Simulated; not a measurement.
# SrZrO3 (model cell, started as cubic perovskite with Zr in the octahedra): a soft mode frozen in, part 3 of 3

Aim: this structure of SrZrO3 (model cell, started as cubic perovskite with Zr in the octahedra) is to be tested for unstable modes, and one is followed downhill.

DFT LDA, scalar-relativistic, plane waves, PAW; PAW set soft_1.

So far. Step 5 (Energy along the mode, all amplitudes (two of the runs …): The lowest of the steps tried is at 0.45 Å, 45.7 meV/atom below the parent; the bottom of the well need not coincide with a step. Step 7 (The new phase in its own primitive cell): The largest force component left is 0.14 meV/Å and the pressure is -0.003 GPa, within the tolerances set. The cell now holds 13.33 Å³/atom. The relaxed cell has a = 5.678, c = 8.266 Å (conventional setting).

The structure was built from a prototype and need not be the compound's stable phase.

## (8) Modes of the new phase, k-mesh 6×6×6

A relaxed structure may still be a saddle point, so its zone-centre modes are computed. The response to a homogeneous field gives the Born charges and the dielectric tensor.

input.yaml reads:

```yaml
crystal:
  lattice:
    - [-2.8391004322, 2.8391004322, 4.1331626792]
    - [2.8391004322, -2.8391004322, 4.1331626792]
    - [2.8391004322, 2.8391004322, -4.1331626792]
  atoms:
    - { symbol: Sr, position: [0.75, 0.25, 0.5] }
    - { symbol: Sr, position: [0.25, 0.75, 0.5] }
    - { symbol: Zr, position: [0.0, 0.0, 0.0] }
    - { symbol: Zr, position: [0.5, 0.5, 0.0] }
    - { symbol: O, position: [0.6867477507, 0.1867477507, 0.8734955014] }
    - { symbol: O, position: [0.3132522493, 0.8132522493, 0.1265044986] }
    - { symbol: O, position: [0.75, 0.75, 0.0] }
    - { symbol: O, position: [0.25, 0.25, 0.0] }
    - { symbol: O, position: [0.1867477507, 0.3132522493, 0.5] }
    - { symbol: O, position: [0.8132522493, 0.6867477507, 0.5] }
kpoints:
  mp_grid: { grid: [6, 6, 6] }
hamiltonian:
  xc: lda
  pseudopotentials: { kind: paw, paw: { folder: soft_1 }, xc_functional: pbe }
scf:
  occupations: { method: fixed }
output:
  eigenvalues: true
phonons:
  method: dfpt
  dielectric: true
  rigid_motions: translations
```

Started as:

```console
> dft run input.yaml --threads 4 --pin off --max-ram 16384MiB --backend cpu --events-out ev --progress --plain --runs-dir out
```

Numbers of over 12 decimals in the logs are rounded to 6 here.

What it wrote:

```text
[...]
Crystal: 10 atoms, lattice volume = 133.261 Å³
Basis set: ecut = 420 eV, 2661 PW (Γ), exchange–correlation on 80×80×80 points (8 copies of the dense FFT grid, shifted against one another)
Bands: 50, of which v1, the nominal top of the filled ones, is band 40 counted from 1 (39 counted from 0)
Symmetry: 16 space group operations
k-points: 112 of 216 (irreducible under 1 space group operation, time reversal used)
[...]
SCF iter   1: F=—  HF=-18395.031940 eV  |F-HF|=—  |Δ(HF+E_count)|=         —  Δρ=5.67e-2  dr2=3.21e0  ethr=3.10e-3  ⟨swp⟩=5.6  Hψ=23578  notcnv=0  defer=784
[...]
SCF iter  11: F=-18394.274153 eV  HF=-18394.274153 eV  |F-HF|=6.55e-11  |Δ(HF+E_count)|=  3.64e-12  Δρ=2.49e-7  dr2=7.20e-11  ethr=1.00e-12  ⟨swp⟩=21.1  Hψ=48086  notcnv=0
SCF 1 converged in 11 iterations: F = -18394.274153 eV  dr2 = 7.20e-11
[...]
NSCF: frozen V_eff on 4 k-points
DFPT response loops at Γ: preconditioner auto → none (the input reference at scf.mixing.eps_inf says where Resta's filter doesn't serve); β = 0.50; Broyden in place of MSR1
SCF converged after 11 iterations
Free energy (F): -18394.274153 eV
[...]
Internal energy: -18394.274153 eV  (E = F + TS)
E sigma→0 (E₀):  -18394.274153 eV
Fermi energy:    9.123971 eV
[...]
--- Band table (eV; the first three rows and the last of 112) ---
  k-point 0: bands = [... 36 lower, 8.9921, 9.0277, 9.1201, 9.1201, 12.8807, 12.8807, 13.3008, 14.2988, ... 6 higher]
  k-point 1: bands = [... 36 lower, 8.8853, 8.9478, 8.9983, 9.0654, 12.9356, 13.3755, 13.7944, 14.7209, ... 6 higher]
  k-point 2: bands = [... 36 lower, 8.6571, 8.8845, 8.9376, 9.0970, 13.0605, 14.3300, 14.6015, 15.0524, ... 6 higher]
  k-point 111: bands = [... 36 lower, 8.5540, 8.9525, 9.1136, 9.1136, 13.5699, 14.6022, 14.6022, 15.1883, ... 6 higher]
--- Phonons (Γ-DFPT): 8 representative perturbations + reference, on 112 of 216 k-points (Σ response iterations 31) ---
  k mesh reduced under 1 symmetry operation, with k and −k counted as one. Each operation leaves every solved perturbation unchanged. A smaller set is not considered because the run solves the response to a homogeneous field
  ASR residual: 2.579e-4 → 0.000e0 eV/Å²; symmetrization residual: 7.410e-6 eV/Å²
  ASR residual per site (eV/Å²): 1.26e-4 1.26e-4 1.04e-4 1.04e-4 1.42e-4 1.42e-4 2.58e-4 2.58e-4 1.42e-4 1.42e-4
  Γ frequencies (cm⁻¹): -89.51 -89.51 0.00 0.00 0.00 92.05 92.05 138.59 138.59 144.87 167.76 194.48 194.48 219.98 219.98 227.20 251.61 287.92 318.51 330.38 330.38 372.95 372.95 410.32 518.37 518.37 556.38 578.52 586.30 816.32
  ε∞ (high-frequency dielectric tensor):
        4.615651    -0.000000    -0.000000
        0.000000     4.615651    -0.000000
       -0.000000     0.000000     4.767021
  softest optical mode at Γ: -89.51 cm⁻¹; the repairs (sum rule, projections) moved no ω² at Γ by more than (2.86 cm⁻¹)²
  Born effective charges Z* (e; rows j = field, columns β = displacement):
    site 0:
         2.38200    0.00000   -0.00000
         0.00000    2.38200   -0.00000
        -0.00000   -0.00000    2.75571
    site 1:
         2.38200    0.00000    0.00000
         0.00000    2.38200   -0.00000
         0.00000    0.00000    2.75571
    site 2:
         5.88435   -0.47865   -0.00000
         0.47865    5.88435    0.00000
         0.00000    0.00000    5.96813
    site 3:
         5.88435    0.47865    0.00000
        -0.47865    5.88435   -0.00000
         0.00000   -0.00000    5.96813
    site 4:
        -3.22383    1.35766    0.00000
         1.35766   -3.22383    0.00000
         0.00000    0.00000   -1.99350
    site 5:
        -3.22383    1.35766   -0.00000
         1.35766   -3.22383   -0.00000
        -0.00000   -0.00000   -1.99350
    site 6:
        -1.81868    0.00000    0.00000
         0.00000   -1.81868   -0.00000
         0.00000    0.00000   -4.73683
    site 7:
        -1.81868    0.00000   -0.00000
         0.00000   -1.81868    0.00000
        -0.00000    0.00000   -4.73683
    site 8:
        -3.22383   -1.35766    0.00000
        -1.35766   -3.22383    0.00000
        -0.00000    0.00000   -1.99350
    site 9:
        -3.22383   -1.35766   -0.00000
        -1.35766   -3.22383   -0.00000
         0.00000    0.00000   -1.99350
  Z* charge neutrality: 2.868e-5 e pre-enforcement
  k-mesh period / interband length: 34.1 Å / 1.54 Å = 22.16 at k = (0.0000, 0.0000, 0.0000), direct gap 3.761 eV — 14 or more, which is no proof of convergence
  optical modes at Γ without the LO–TO term, one row a degenerate level:
      ω (cm⁻¹)  modes    IR ((D/Å)²/amu)
        -89.51      2             0.0000
         92.05      2            40.5796
        138.59      2             0.0000
        144.87      1             0.0000
        167.76      1             8.7529
        194.48      2            24.1555
        219.98      2            33.6306
[...]
optical modes at Γ + LO–TO along q̂ = [1.0000, 0.0000, 0.0000]:
      ω (cm⁻¹)  modes    IR ((D/Å)²/amu)
[...]
optical modes at Γ + LO–TO along q̂ = [0.0000, 1.0000, 0.0000]:
      ω (cm⁻¹)  modes    IR ((D/Å)²/amu)
[...]
optical modes at Γ + LO–TO along q̂ = [0.0000, 0.0000, 1.0000]:
      ω (cm⁻¹)  modes    IR ((D/Å)²/amu)
[...]
251.61      1             0.0000
        287.92      1             0.0000
        318.51      1             0.0000
        330.38      2            21.8554
        372.95      2             0.0000
        397.42      1            11.9461
        410.32      1             0.0000
        518.37      2            81.2532
        578.52      1             0.0000
        586.30      1             0.0000
        754.06      1            97.6328
        816.32      1             0.0000
```

It took 2.4 min on 4 threads of Intel Xeon 6975P-C (Granite Rapids), shared host; peak memory 3 GiB; 9.1 min of CPU time.

Numbers from this step:

* sum-rule residual before enforcement: 2.58e-4 eV/Å²
* miss of the charge sum rule: 2.87e-5 e
* point group: 4/mmm
* highest optical mode at the zone centre (no LO-TO term): 816.3 cm⁻¹
* lowest optical zone-centre mode: -89.51 cm⁻¹
* mean high-frequency dielectric constant: 4.666
* largest Born charge (third of the trace): 5.912 e
* top of the zone-centre spectrum with the field: 816.3 cm⁻¹

Without the LO-TO term. Patterns of degenerate modes are one choice out of their space. The modes at Γ (shares of kinetic energy by element, %) (negative means imaginary):

```tsv
mode	frequency (cm⁻¹)	symmetry	Sr %	Zr %	O %
1	-89.5	Eg	16	0	84
2	-89.5	Eg	16	0	84
3	0.0	acoustic	39	40	21
4	0.0	acoustic	39	40	21
5	0.0	acoustic	39	40	21
6	92.0	Eu	43	5	52
7	92.0	Eu	43	5	52
8	138.6	Eg	82	0	18
9	138.6	Eg	82	0	18
10	144.9	B2g	100	0	0
11	167.8	A2u	61	21	18
12	194.5	Eu	18	42	40
13	194.5	Eu	18	42	40
14	220.0	Eu	0	31	68
15	220.0	Eu	0	31	68
16	227.2	A2u	0	36	64
17	251.6	B1u	0	0	100
18	287.9	A1g	0	0	100
19	318.5	A1u	0	100	0
20	330.4	Eu	0	80	20
21	330.4	Eu	0	80	20
22	372.9	Eg	1	0	99
23	372.9	Eg	1	0	99
24	410.3	B2g	0	0	100
25	518.4	Eu	0	3	97
26	518.4	Eu	0	3	97
27	556.4	A2u	0	3	97
28	578.5	B1g	0	0	100
29	586.3	A2g	0	0	100
30	816.3	A2g	0	0	100
```

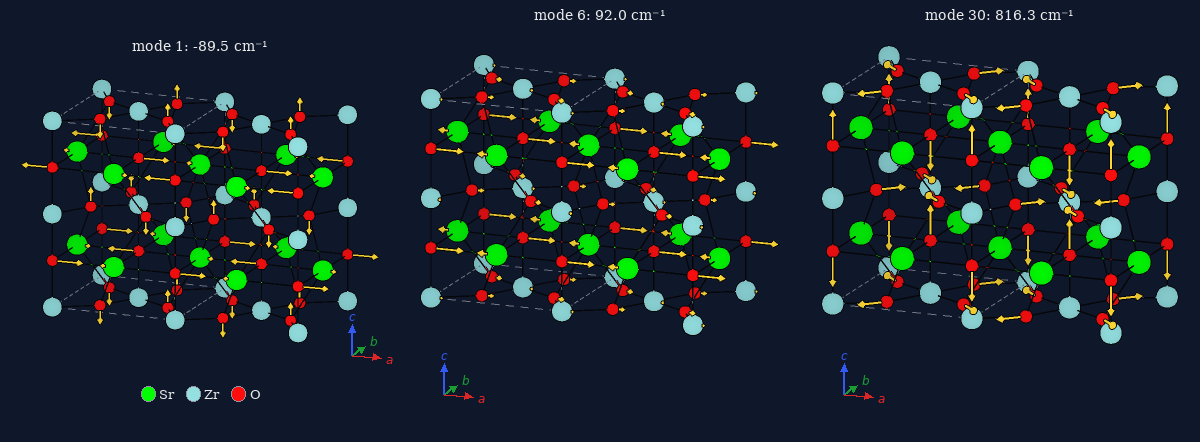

Displacement patterns of modes 1, 6 and 30 at Γ; arrows are exaggerated. 2×1×1 conventional cells are drawn. Some periodic images of atoms are drawn too.

Optical modes at the zone centre, without and with the macroscopic field of the longitudinal modes; each column is sorted by frequency, so a row need not hold one and the same mode. Modes with and without the field, by row:

```tsv
rank among optical modes	no field (cm⁻¹)	q along (1, 0, 0) (cm⁻¹)	q along (0, 0, 1) (cm⁻¹)
1	-89.5	-89.5	-89.5
2	-89.5	-89.5	-89.5
3	92	92	92
4	92	138.6	92
5	138.6	138.6	138.6
6	138.6	140.1	138.6
7	144.9	144.9	144.9
8	167.8	167.8	175.8
9	194.5	194.5	194.5
10	194.5	205.5	194.5
11	220	220	220
12	220	227.2	220
13	227.2	251.6	251.6
14	251.6	287.9	287.9
15	287.9	292.3	318.5
16	318.5	318.5	330.4
17	330.4	330.4	330.4
18	330.4	372.9	372.9
19	372.9	372.9	372.9
20	372.9	392.8	397.4
21	410.3	410.3	410.3
22	518.4	518.4	518.4
23	518.4	556.4	518.4
24	556.4	578.5	578.5
25	578.5	586.3	586.3
26	586.3	721.3	754.1
27	816.3	816.3	816.3
```

Born charge (rows field, columns displacement) (e), principal values of the symmetric part by kind of site:

```tsv
atom	atoms with these values	low	middle	high	mean
Sr1	2	2.38	2.38	2.76	2.51
Zr3	2	5.88	5.88	5.97	5.91
O5	4	-4.58	-1.99	-1.87	-2.81
O7	2	-4.74	-1.82	-1.82	-2.79
```

In full for O5:

```
-3.22  1.36  0.00
 1.36 -3.22  0.00
 0.00  0.00 -1.99
```

High-frequency dielectric tensor:

```
4.62 0.00 0.00
0.00 4.62 0.00
0.00 0.00 4.77
```

Transverse modes; imaginary modes are left out. Infrared lines, with heights relative to the strongest:

```tsv
position (cm⁻¹)	label	relative intensity
92	Eu	50
139	Eg	0.0
145	B2g	0.0
168	A2u	11
194	Eu	30
220	Eu	41
227	A2u	69
252	B1u	0.0
288	A1g	0.0
318	A1u	0.0
330	Eu	27
373	Eg	0.0
410	B2g	0.0
518	Eu	100
556	A2u	55
578	B1g	0.0
586	A2g	0.0
816	A2g	0.0
```

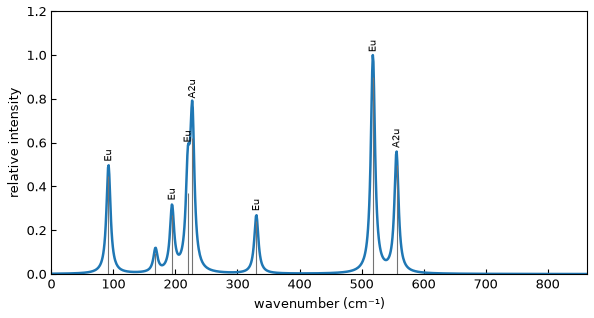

The infrared spectrum, broadened with Lorentzians of width 8 cm⁻¹; bars mark the lines.

Before it was imposed, the acoustic sum rule was missed by 2.6e-4 eV/Å² and the charge sum rule by 2.9e-5 e. Small misses are needed for a sound result but don't prove that mesh and cutoff are converged. The lowest optical mode is imaginary, 89.5i cm⁻¹, so the energy falls along it.

## (9) Outcome

| Item | Value |
| --- | --- |
| unstable mode of the parent | q = (-0.5, -0.5, -0.5), 195i cm⁻¹ |
| depth at the lowest point sampled | 45.7 meV/atom |
| largest atomic shift at that point | 0.45 Å |
| space group reached (within 0.01 Å) | I4/mcm |
| energy gained over the parent (first relaxation, on the mesh of the frozen mode) | 55.9 meV/atom |
| volume per atom, phase reached | 13.3 Å³ |
| gap on the k-mesh, phase reached | 3.76 eV |
| lowest optical zone-centre mode, phase reached | -89.5 cm⁻¹ |
| highest optical mode at the zone centre (no LO-TO term), phase reached | 816 cm⁻¹ |

Along this mode the structure falls into I4/mcm, 55.9 meV/atom below the parent. At the parent's cell the well is 45.66 meV/atom deep on the steps tried, with its lowest point at a shift of 0.45 Å. Relaxing atoms and cell changes the gain by +10.22 meV/atom against the lowest step (energies at zero smearing). The new phase still has an imaginary mode at the zone centre of its cell, so it is a saddle point on the way to a lower structure. Of the 4 patterns followed to their end from this parent, this one ends 6.35 meV/atom above the lowest, Imma. Each path keeps the symmetry of its pattern, so a lower phase may lie along a pattern not tried. The PAW files were made for PBE and serve the other functionals too. The starting cell was built on a prototype and not taken from a measurement, so the phase need not exist.

[Logs are printed without paths, hosts, clocks, repeated set-up lines and the standing remarks that a program may print on its own settings, such as how far it seeks lower states.]

[Hosts, paths, dates, database ids (printed as entryN), source tags and the programs' standing remarks are cut or masked in the printed files.]
